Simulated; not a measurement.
Run report: TaH2Cl3F2, geometry relaxation

- system: TaH2Cl3F2
- method: RKS PBE/def2-SVP

The input holds or restrains some coordinates. It belongs to a series of runs on one base structure; here: pulled along the bonds that form and break, towards end A. Figures and captions count atoms from 1; the log counts them from 0 in places.

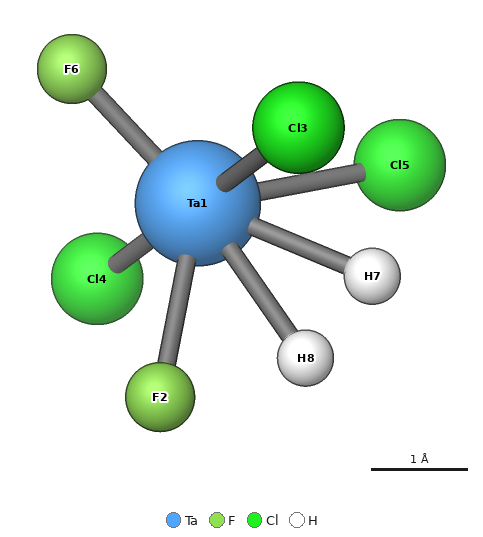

Figure 1. The input geometry (ball-and-stick view, seen at a tilt; atoms are numbered from 1 in the order of the input). Sticks mark near contacts. Bond lengths as drawn: Cl–Ta 2.47 Å, F–Ta 1.93 to 2.28 Å and H–Ta 2.10 to 2.22 Å.

Input file:
```yaml
crystal:
  periodic: [false, false, false]
  atoms:
    - { symbol: Ta, position_ang: [0.0, 0.0, 0.0] }
    - { symbol: F, position_ang: [2.28, 0.0, 0.0] }
    - { symbol: Cl, position_ang: [0.0, 0.0, 2.47] }
    - { symbol: Cl, position_ang: [0.0, 0.0, -2.47] }
    - { symbol: Cl, position_ang: [-1.235, 2.139, 0.0] }
    - { symbol: F, position_ang: [-0.965, -1.6714, 0.0] }
    - { symbol: H, position_ang: [0.6622, 1.6413, 1.1303] }
    - { symbol: H, position_ang: [1.6779, 1.1985, 0.8254] }
basis:
  gaussian: { orbitals: def2-SVP }
hamiltonian:
  xc: pbe
relax:
  f_tol: 0.15
  max_steps: 25
  restrain:
    - { distance: [0, 6], at: 3.0, k: 30.0 }
    - { distance: [7, 1], at: 2.12, k: 30.0 }
    - { distance: [0, 1], at: 1.93, k: 30.0 }
    - { distance: [7, 6], at: 0.66, k: 30.0 }
```

Machine: 4 threads of Arm Neoverse V1, 24 GiB of memory available, shared host.

Run as:
```bash
dft run input.yaml --threads 4 --pin off --max-ram 5120MiB --backend cpu --events-out ev --progress --plain --runs-dir out
```

The program's output:
```
The last accepted step is kept in [file] (removed where the run ends without a failure and the disk answers)
Engine: dft, aarch64-unknown-linux-gnu
Functional definition: PBE
  parameter kappa = 0.804
  parameter beta = 0.06672455060314922
  exchange = pbe_x(kappa = kappa, mu = beta*pi^2/3)
  correlation = pbe_c(beta = beta)
1301 factors; their error is unknown
mean field evaluation 1: about -44547.9662 eV, gradient 5.8e1 eV
mean field evaluation 2: about -44178.3416 eV, gradient 3.4e2 eV
mean field evaluation 4: about -44550.5463 eV, gradient 5.0e1 eV
mean field evaluation 8: about -44555.1325 eV, gradient 1.0e0 eV
mean field evaluation 16: about -44555.0545 eV, gradient 7.6e-3 eV
mean field -44555.05453327 eV, -1637.3680535971 hartree, gradient 5.2e-5 eV, S^2 0.000000; 0 other end points of the search recorded, 0 dependent functions left out
the calculation of the forces begins
reference -44555.05459746 eV, -1637.3680559560 hartree; 42, 42 occupied and 82, 82 virtual orbitals, 1301 factors
relax step   1: F+E_penalty+E_count = -44555.05453327 eV  Δ(F+E_penalty+E_count) = +0.000e0 eV  max|allowed force component| = 3.149e0 eV/Å  E_restraint = 22.03521270 eV  max|allowed force component, restraints' pulls added| = 2.463e1 eV/Å  Δτ_max = 0.0000 Å  (34 SCF iters, accepted)
  distance Ta 0 - H 6 = 2.1000 Å
  distance H 7 - F 1 = 1.5749 Å
  distance Ta 0 - F 1 = 2.2800 Å
  distance H 7 - H 6 = 1.1492 Å
these checks for a lower state are left out or cut short: starts, cluster_reference, orbital_swaps, neighbouring_geometries, increment
1301 factors; their error is unknown
mean field evaluation 32: about -44555.9324 eV, gradient 2.1e-5 eV
mean field -44555.93241029 eV, -1637.4003149825 hartree, gradient 2.1e-5 eV, S^2 0.000000; 0 other end points of the search recorded, 0 dependent functions left out
[... from here on the field's lines of each further geometry are left out, up to the last ...]
relax step   2: F+E_penalty+E_count = -44555.93241029 eV  Δ(F+E_penalty+E_count) = -8.779e-1 eV  max|allowed force component| = 3.631e0 eV/Å  E_restraint = 9.46316575 eV  max|allowed force component, restraints' pulls added| = 1.499e1 eV/Å  Δτ_max = 0.1948 Å  (44 SCF iters, accepted)
relax step   3: F+E_penalty+E_count = -44556.63460995 eV  Δ(F+E_penalty+E_count) = -7.022e-1 eV  max|allowed force component| = 4.356e0 eV/Å  E_restraint = 2.22726612 eV  max|allowed force component, restraints' pulls added| = 7.866e0 eV/Å  Δτ_max = 0.1943 Å  (43 SCF iters, accepted)
relax step   4: F+E_penalty+E_count = -44557.35010017 eV  Δ(F+E_penalty+E_count) = -7.155e-1 eV  max|allowed force component| = 3.457e0 eV/Å  E_restraint = 0.42213984 eV  max|allowed force component, restraints' pulls added| = 3.354e0 eV/Å  Δτ_max = 0.1947 Å  (37 SCF iters, accepted)
relax step   5: F+E_penalty+E_count = -44558.03763898 eV  Δ(F+E_penalty+E_count) = -6.875e-1 eV  max|allowed force component| = 1.294e0 eV/Å  E_restraint = 0.11557389 eV  max|allowed force component, restraints' pulls added| = 1.172e0 eV/Å  Δτ_max = 0.1945 Å  (35 SCF iters, accepted)
relax step   6: F+E_penalty+E_count = -44558.22846784 eV  Δ(F+E_penalty+E_count) = -1.908e-1 eV  max|allowed force component| = 9.340e-1 eV/Å  E_restraint = 0.10533045 eV  max|allowed force component, restraints' pulls added| = 8.392e-1 eV/Å  Δτ_max = 0.1951 Å  (38 SCF iters, accepted)
relax step   7: F+E_penalty+E_count = -44558.23086842 eV  Δ(F+E_penalty+E_count) = -2.401e-3 eV  max|allowed force component| = 1.393e0 eV/Å  E_restraint = 0.06212634 eV  max|allowed force component, restraints' pulls added| = 3.408e-1 eV/Å  Δτ_max = 0.1999 Å  (36 SCF iters, accepted)
relax step   8: F+E_penalty+E_count = -44558.26596003 eV  Δ(F+E_penalty+E_count) = -3.509e-2 eV  max|allowed force component| = 1.370e0 eV/Å  E_restraint = 0.06710033 eV  max|allowed force component, restraints' pulls added| = 2.034e-1 eV/Å  Δτ_max = 0.2000 Å  (37 SCF iters, accepted)
relax step   9: F+E_penalty+E_count = -44558.27233015 eV  Δ(F+E_penalty+E_count) = -6.370e-3 eV  max|allowed force component| = 1.458e0 eV/Å  E_restraint = 0.06510364 eV  max|allowed force component, restraints' pulls added| = 6.834e-2 eV/Å  Δτ_max = 0.1272 Å  (32 SCF iters, accepted)
relax step  10: F+E_penalty+E_count = -44558.29241479 eV  Δ(F+E_penalty+E_count) = -2.008e-2 eV  max|allowed force component| = 1.251e0 eV/Å  E_restraint = 0.09050458 eV  max|allowed force component, restraints' pulls added| = 7.931e-1 eV/Å  Δτ_max = 0.1703 Å  (38 SCF iters, rejected (line search))
relax step  11: F+E_penalty+E_count = -44558.27409306 eV  Δ(F+E_penalty+E_count) = -1.763e-3 eV  max|allowed force component| = 1.495e0 eV/Å  E_restraint = 0.06482546 eV  max|allowed force component, restraints' pulls added| = 1.510e-1 eV/Å  Δτ_max = 0.0831 Å  (31 SCF iters, accepted)
relax step  12: F+E_penalty+E_count = -44558.28250165 eV  Δ(F+E_penalty+E_count) = -8.409e-3 eV  max|allowed force component| = 1.435e0 eV/Å  E_restraint = 0.07287611 eV  max|allowed force component, restraints' pulls added| = 2.022e-1 eV/Å  Δτ_max = 0.0975 Å  (32 SCF iters, accepted)
the calculation of the forces begins
reference -44558.27769322 eV, -1637.4865025406 hartree; 42, 42 occupied and 82, 82 virtual orbitals, 1301 factors
relax step  13: F+E_penalty+E_count = -44558.27762931 eV  Δ(F+E_penalty+E_count) = +4.872e-3 eV  max|allowed force component| = 1.473e0 eV/Å  E_restraint = 0.06742800 eV  max|allowed force component, restraints' pulls added| = 8.141e-2 eV/Å  Δτ_max = 0.0450 Å  (32 SCF iters, accepted)
  distance Ta 0 - H 6 = 3.0030 Å
  distance H 7 - F 1 = 2.1282 Å
  distance Ta 0 - F 1 = 1.9075 Å
  distance H 7 - H 6 = 0.7226 Å
1301 factors; their error is unknown
mean field evaluation 128: about -44558.3571 eV, gradient 1.8e-1 eV
```

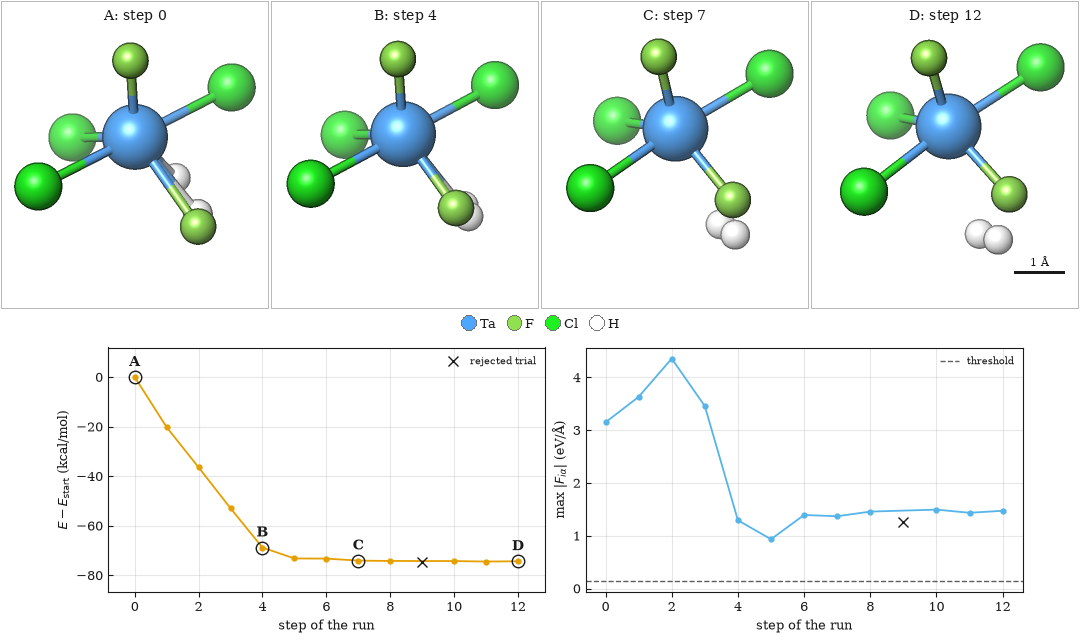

Figure 2. Frames of the restrained relaxation (ball-and-stick view, seen at a tilt) above the curves, on which the letters mark them (the first geometry is step 0 here and step 1 in the log).

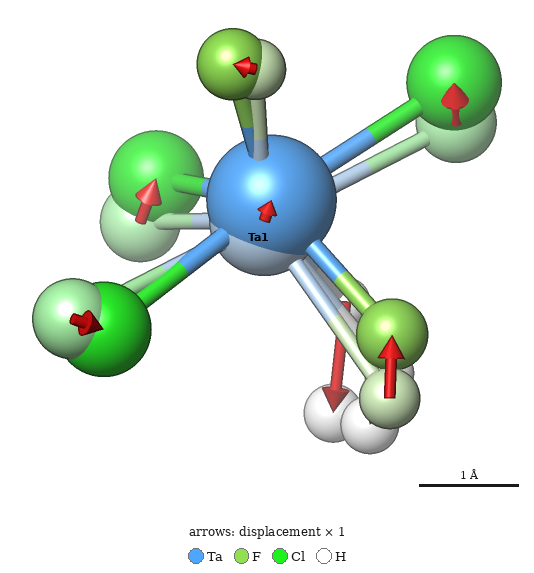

Figure 3. Start (faint) and end (solid) with the displacements as red arrows, at true length (ball-and-stick view, seen at a tilt). The two geometries are laid on each other by the best rigid fit. Over 12 geometry steps the energy falls by 74.3 kcal/mol. The largest force component goes from 3.1 to 1.5 eV/Å. The line search rejected the trial step at point 9 (counted from 0) and went back. H7 moves most after the best rigid fit: 1.15 Å. By element the largest moves are H 1.15 Å, F 0.65 Å, Cl 0.56 Å, Ta 0.23 Å. Among the contacts that change: Ta1–H7 2.100 → 3.003 Å, Ta1–H8 2.221 → 2.844 Å, H7–H8 1.149 → 0.723 Å, Ta1–F2 2.280 → 1.908 Å. New bonds form: H7–H8 (1.15 → 0.72 Å). Bonds break: Ta1–H7 (2.10 → 3.00 Å), Ta1–H8 (2.22 → 2.84 Å). Among the angles that change: F2–Ta1–Cl5 120.0° → 129.1°, Cl5–Ta1–F6 120.0° → 111.7°, Cl3–Ta1–Cl4 180.0° → 174.2°. (Atoms are counted from 1 in the order of the input.)

```
mean field -44558.27762931 eV, -1637.4865001917 hartree, gradient 2.3e-5 eV, S^2 0.000000; 1 other end points of the search recorded, 0 dependent functions left out
the calculation of the forces begins
reference -44558.27769322 eV, -1637.4865025406 hartree; 42, 42 occupied and 82, 82 virtual orbitals, 1301 factors
Total energy: -44558.27769322 eV, -1637.4865025406 hartree
Atom 0 at    -0.103371    -0.156672     0.083073 Å, force     0.588388    -0.130490    -0.023345 eV/Å
Atom 1 at     1.786543    -0.288177     0.305953 Å, force    -0.655311    -0.181095    -0.124581 eV/Å
Atom 2 at    -0.292779    -0.599354     2.376899 Å, force    -0.023978     0.020880    -0.017568 eV/Å
Atom 3 at     0.302557     0.192794    -2.199564 Å, force     0.024455    -0.005855     0.006744 eV/Å
Atom 4 at    -1.455432     1.705818     0.198631 Å, force     0.017364    -0.018079     0.059418 eV/Å
Atom 5 at    -1.076720    -1.691647    -0.319747 Å, force     0.005271     0.008355     0.035368 eV/Å
Atom 6 at     1.398709     2.349287     0.777182 Å, force    -1.130523     1.473061     0.129102 eV/Å
Atom 7 at     1.860593     1.795351     0.733273 Å, force     1.174334    -1.166779    -0.065137 eV/Å
Dipole moment:    -0.044995     0.134977     0.029507 e Å
```

Trajectory as extended XYZ (Å, eV, eV/Å), 13 frames, from step=1 to step=13:
```
8
Properties=species:S:1:pos:R:3:forces:R:3 step=1 energy=-44555.05453
Ta    0.0000    0.0000    0.0000    2.2132   1.9516   0.4585
F     2.2800    0.0000    0.0000   -3.0725  -0.4619  -0.1746
Cl    0.0000    0.0000    2.4700   -0.6782  -1.1622  -0.8056
Cl    0.0000    0.0000   -2.4700    0.1596  -0.0154   1.9193
Cl   -1.2350    2.1390    0.0000    0.2189  -1.8485  -0.3370
F    -0.9650   -1.6714    0.0000    0.8299   1.5020   0.1788
H     0.6622    1.6413    1.1303    3.1490  -1.0161  -1.3749
H     1.6779    1.1985    0.8254   -2.8198   1.0505   0.1355
8
Properties=species:S:1:pos:R:3:forces:R:3 step=2 energy=-44555.93241
Ta    0.0369   -0.1009   -0.0813    2.7444   3.3301   2.0239
F     2.2143   -0.0692   -0.0463   -3.6310  -0.9528  -0.5227
Cl   -0.0063   -0.0118    2.4572   -0.5512  -1.0970  -1.3989
Cl    0.0017   -0.0008   -2.4572    0.0884  -0.1496   1.1507
Cl   -1.2296    2.1157   -0.0036    0.5671  -2.2210  -0.4122
F    -0.9650   -1.6726    0.0009    0.2918   0.3214  -0.1763
H     0.8119    1.7470    1.1965    2.5671  -1.1295  -1.3770
H     1.5562    1.3000    0.8895   -2.0766   1.8984   0.7126
8
Properties=species:S:1:pos:R:3:forces:R:3 step=3 energy=-44556.63461
Ta    0.0732   -0.1956   -0.1423    2.1056   4.3561   2.7951
F     2.0951   -0.1597   -0.1056   -2.9988  -0.7435  -0.3229
Cl   -0.0155   -0.0338    2.4208   -0.3021  -0.9609  -1.7234
Cl    0.0018   -0.0066   -2.4459    0.0190  -0.1870   0.2260
Cl   -1.2125    2.0650   -0.0135    0.8094  -2.3247  -0.4521
F    -0.9678   -1.6838   -0.0089   -0.4270  -1.0243  -0.2605
H     0.9473    1.8626    1.2666   -0.4109   0.8178   0.1176
H     1.4984    1.4592    0.9845    1.2050   0.0667  -0.3797
8
Properties=species:S:1:pos:R:3:forces:R:3 step=4 energy=-44557.35010
Ta    0.0504   -0.2069   -0.1415    0.6383   3.4571   2.3756
F     1.9839   -0.1944   -0.1186   -1.5816  -0.5131  -0.1582
Cl   -0.0262   -0.0737    2.3530   -0.1757  -0.7564  -1.4235
Cl    0.0013   -0.0153   -2.4410   -0.0012  -0.2074  -0.0621
Cl   -1.1842    1.9770   -0.0335    0.6659  -1.9243  -0.3653
F    -0.9764   -1.7200   -0.0260   -0.3130  -0.8361  -0.2989
H     1.0574    2.0042    1.3423   -0.5837   1.1017   0.4305
H     1.5138    1.5364    1.0211    1.3510  -0.3215  -0.4981
8
Properties=species:S:1:pos:R:3:forces:R:3 step=5 energy=-44558.03764
Ta   -0.0136   -0.1732   -0.0975    0.2255   1.2936   0.9811
F     1.8814   -0.1898   -0.0892   -0.5665  -0.2835  -0.0688
Cl   -0.0621   -0.1641    2.2868   -0.0920  -0.3746  -0.4509
Cl   -0.0063   -0.0353   -2.4141    0.0447  -0.2257  -0.2383
Cl   -1.1879    1.8638   -0.0707    0.0503  -0.6064  -0.0526
F    -0.9855   -1.7507   -0.0753   -0.1618  -0.3477  -0.2255
H     1.1969    2.1356    1.3756   -0.5012   0.9864   0.4711
H     1.5972    1.6211    1.0400    1.0010  -0.4420  -0.4161
8
Properties=species:S:1:pos:R:3:forces:R:3 step=6 energy=-44558.22847
Ta   -0.0571   -0.1357   -0.0562    0.4941   0.0962   0.1310
F     1.8479   -0.1517   -0.0251   -0.7985  -0.2010  -0.0819
Cl   -0.1370   -0.2902    2.2921   -0.0094  -0.1165  -0.1803
Cl    0.0098   -0.0974   -2.3974    0.0833  -0.0441   0.0077
Cl   -1.2880    1.8240   -0.0529    0.0080  -0.1979   0.0289
F    -1.0056   -1.7429   -0.1552    0.0198   0.0877   0.0005
H     1.2835    2.1842    1.3236   -0.7313   0.8968   0.4874
H     1.7665    1.7173    1.0270    0.9340  -0.5212  -0.3935
8
Properties=species:S:1:pos:R:3:forces:R:3 step=7 energy=-44558.23087
Ta   -0.0660   -0.1125   -0.0310    0.3508  -0.2259   0.0552
F     1.8370   -0.1671    0.0584   -0.6245  -0.1716  -0.1352
Cl   -0.1569   -0.3659    2.2972    0.0422  -0.0277   0.0106
Cl    0.1122   -0.0606   -2.3660    0.0937   0.0279  -0.0166
Cl   -1.4524    1.7178   -0.0124    0.0611   0.1334   0.0300
F    -1.0733   -1.6697   -0.1892    0.0229  -0.0973  -0.0295
H     1.3618    2.2163    1.2144   -1.2984   1.3934   0.6342
H     1.8577    1.7491    0.9842    1.3521  -1.0321  -0.5487
8
Properties=species:S:1:pos:R:3:forces:R:3 step=8 energy=-44558.26596
Ta   -0.0944   -0.1448    0.0156    0.7099   0.0220  -0.0225
F     1.8085   -0.2065    0.1508   -0.6920  -0.2305  -0.0990
Cl   -0.1765   -0.5047    2.3305   -0.0170  -0.0010  -0.0276
Cl    0.2222    0.0043   -2.3063   -0.0216   0.0125   0.0554
Cl   -1.3967    1.7480    0.0888    0.0042  -0.0183   0.0161
F    -1.1202   -1.6735   -0.2444   -0.0577  -0.1234  -0.0187
H     1.3400    2.2945    1.0316   -1.1820   1.3696   0.3757
H     1.8371    1.7901    0.8892    1.2562  -1.0308  -0.2794
8
Properties=species:S:1:pos:R:3:forces:R:3 step=9 energy=-44558.27233
Ta   -0.0966   -0.1504    0.0412    0.5948  -0.1870   0.0284
F     1.8006   -0.2443    0.2231   -0.6870  -0.2085  -0.1297
Cl   -0.2376   -0.5464    2.3464   -0.0064   0.0015  -0.0003
Cl    0.2541    0.0863   -2.2643    0.0037   0.0128   0.0096
Cl   -1.4149    1.7309    0.1482   -0.0081   0.0070   0.0058
F    -1.1005   -1.6892   -0.2776    0.0401   0.0476   0.0051
H     1.3658    2.3248    0.9108   -1.1921   1.4576   0.2346
H     1.8492    1.7956    0.8279    1.2551  -1.1309  -0.1535
8
Properties=species:S:1:pos:R:3:forces:R:3 step=10 energy=-44558.29242 accepted=F
Ta   -0.1045   -0.1634    0.0821    0.5433  -0.3051  -0.0818
F     1.7858   -0.2907    0.3074   -0.6928  -0.1743  -0.1036
Cl   -0.3053   -0.6050    2.3750   -0.0013  -0.0104  -0.0245
Cl    0.3096    0.1902   -2.2015   -0.0093  -0.0016   0.0571
Cl   -1.4383    1.7067    0.2243   -0.0138   0.0106   0.0048
F    -1.0849   -1.7009   -0.3290    0.1154   0.1872   0.0856
H     1.3976    2.3672    0.7489   -0.9304   1.2511   0.0296
H     1.8600    1.8035    0.7485    0.9888  -0.9576   0.0329
8
Properties=species:S:1:pos:R:3:forces:R:3 step=11 energy=-44558.27409
Ta   -0.1006   -0.1594    0.0608    0.5838  -0.0843   0.0785
F     1.7913   -0.2662    0.2668   -0.6552  -0.2244  -0.1192
Cl   -0.2821   -0.5660    2.3619    0.0046  -0.0046  -0.0049
Cl    0.2745    0.1545   -2.2291    0.0094  -0.0049  -0.0296
Cl   -1.4243    1.7228    0.1866   -0.0068  -0.0312   0.0056
F    -1.0747   -1.7060   -0.2979    0.0042   0.0204  -0.0054
H     1.3796    2.3331    0.8293   -1.1928   1.4952   0.1594
H     1.8563    1.7946    0.7773    1.2529  -1.1663  -0.0844
8
Properties=species:S:1:pos:R:3:forces:R:3 step=12 energy=-44558.28250
Ta   -0.1029   -0.1611    0.0814    0.5551  -0.1025   0.1006
F     1.7832   -0.3053    0.3239   -0.6493  -0.1728  -0.1263
Cl   -0.3190   -0.5937    2.3760    0.0181  -0.0104  -0.0176
Cl    0.3281    0.2256   -2.1921   -0.0244  -0.0090   0.0490
Cl   -1.4645    1.6947    0.2412    0.0379  -0.0262  -0.0408
F    -1.0685   -1.7004   -0.3220    0.0164   0.0272  -0.0225
H     1.4044    2.3551    0.7376   -1.0772   1.4351   0.0853
H     1.8593    1.7926    0.7097    1.1233  -1.1413  -0.0277
8
Properties=species:S:1:pos:R:3:forces:R:3 step=13 energy=-44558.27763
Ta   -0.1034   -0.1567    0.0831    0.5884  -0.1305  -0.0233
F     1.7865   -0.2882    0.3060   -0.6553  -0.1811  -0.1246
Cl   -0.2928   -0.5994    2.3769   -0.0240   0.0209  -0.0176
Cl    0.3026    0.1928   -2.1996    0.0245  -0.0059   0.0067
Cl   -1.4554    1.7058    0.1986    0.0174  -0.0181   0.0594
F    -1.0767   -1.6916   -0.3197    0.0053   0.0084   0.0354
H     1.3987    2.3493    0.7772   -1.1305   1.4731   0.1291
H     1.8606    1.7954    0.7333    1.1743  -1.1668  -0.0651
```

Results in brief:

- outcome: converged under the restraints of the input
- total energy: −44558.2777 eV
- mean-field energy: −44558.2777 eV
- largest force (length of the vector) at the end, held atoms and coordinates included: 1.861 eV/Å
- wall time: 28 s (CPU time 1.7 min)
- peak memory: 0.2 GiB
